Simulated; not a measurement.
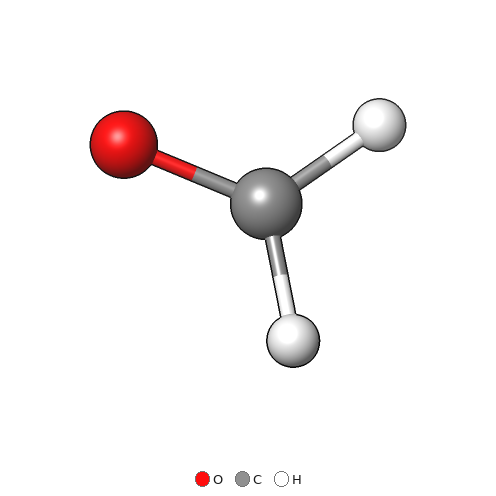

The picture shows a molecular structure as a ball-and-stick model.

Description:

The molecule is CH2O. This geometry has C2v symmetry. All atoms lie on one plane. Coordination: 1 C trigonal planar.

The parts below concern this one geometry. Atoms keep their numbers from picture to picture. The computed structure is the end point of a PBE0-D4/def2-TZVP optimisation.

**Charges**

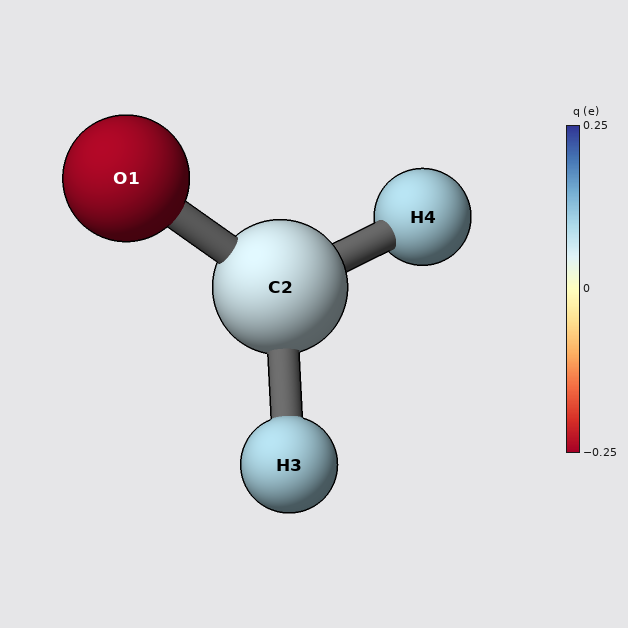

Atoms are coloured by their Mulliken charges. Level of theory: RKS PBE0-D4/def2-TZVP.

Give the Mulliken charges atom by atom.

```
atom  value (e)
  O1      −0.24
  C2       0.06
  H3       0.09
  H4       0.09
```

**Electronic properties**

Method: RKS PBE0-D4/def2-TZVPP.

Question: Give the HOMO–LUMO gap at this level.

Answer: 6.56 eV.

Question: Give the HOMO energy (Kohn–Sham orbital) at this level.

Answer: −7.82 eV.

**Dipole moment**

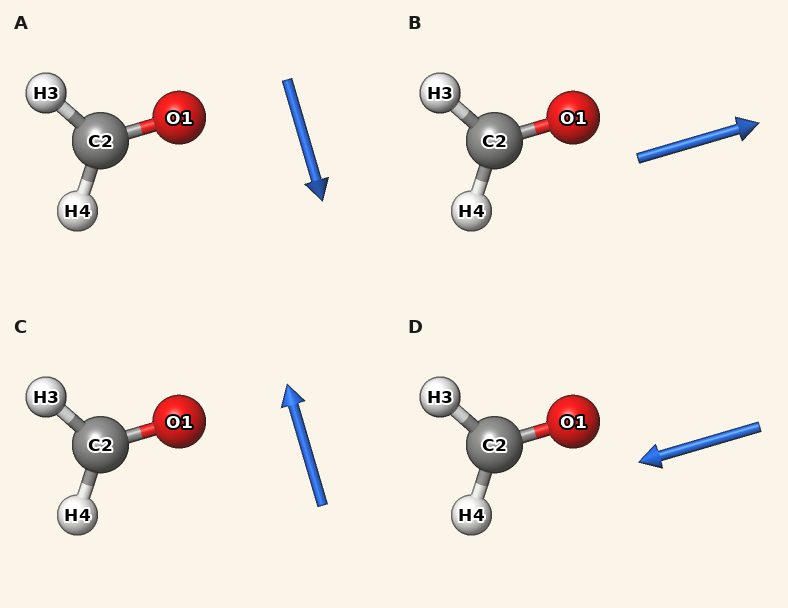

The same molecule four times, each with an arrow. Level of theory: RKS PBE0-D4/def2-TZVP.

Question: Which arrow points along the dipole moment, from the negative to the positive end?

Answer: D. The dipole moment is 2.31 D; it points from the side of O1 to the side of H3, H4 (the outermost atoms at the two ends).

**Thermal motion**

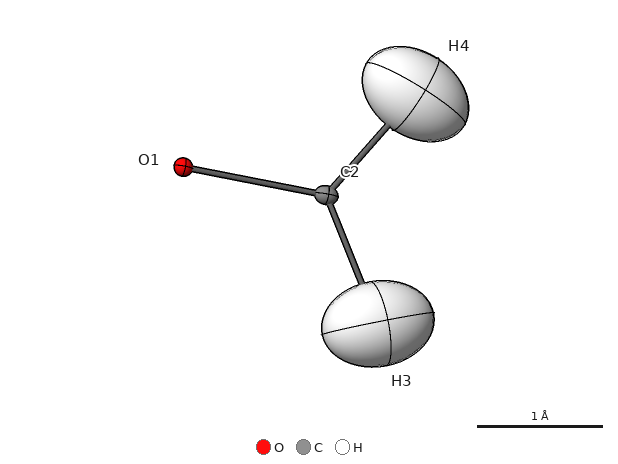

Displacement ellipsoids at the 50 % level, enlarged 3 times, from the internal vibrations of the free molecule (harmonic, no overall translation or rotation; no half-axis is drawn under 0.075 Å). Vibrations computed with RKS PBE0-D4/def2-TZVP. Temperature: 400 K.

Question: Which atom moves most?

Answer: H3, H4, with U_eq = 0.0068 Å².

Question: Does H3 move more along its bond or across it?

Answer: Across it: the root-mean-square amplitude is 0.075 Å along the bond and up to 0.100 Å across, since bending and torsion are softer than stretching.

Give the displacement parameters, one line for each set of equivalent atoms.

| atom | U_eq (Å²) | rms amplitudes (Å) |
| --- | --- | --- |
| O1 | 0.00012 | 0.004, 0.008, 0.017 |
| C2 | 0.00035 | 0.017, 0.018, 0.021 |
| H3, H4 | 0.0068 | 0.071, 0.073, 0.100 |

Mulliken values depend strongly on the basis set and can even reverse the polarity of a bond.

Wall-clock times with 4 atoms in the input: PBE0-D4/def2-TZVPP, 0.3 s; PBE0-D4/def2-TZVP vibrational analysis, 2 s; PBE0-D4/def2-TZVP relaxation, 2 s. They ran on 4 threads of Intel Xeon Platinum 8375C. Launch command: `dft run in.yaml --threads 4 --pin off --events-out ev --progress --plain --max-ram 9574MiB`. The times give a sense of scale, and aren't a controlled comparison. The hosts were shared, so the times are rough. The program was a development build.
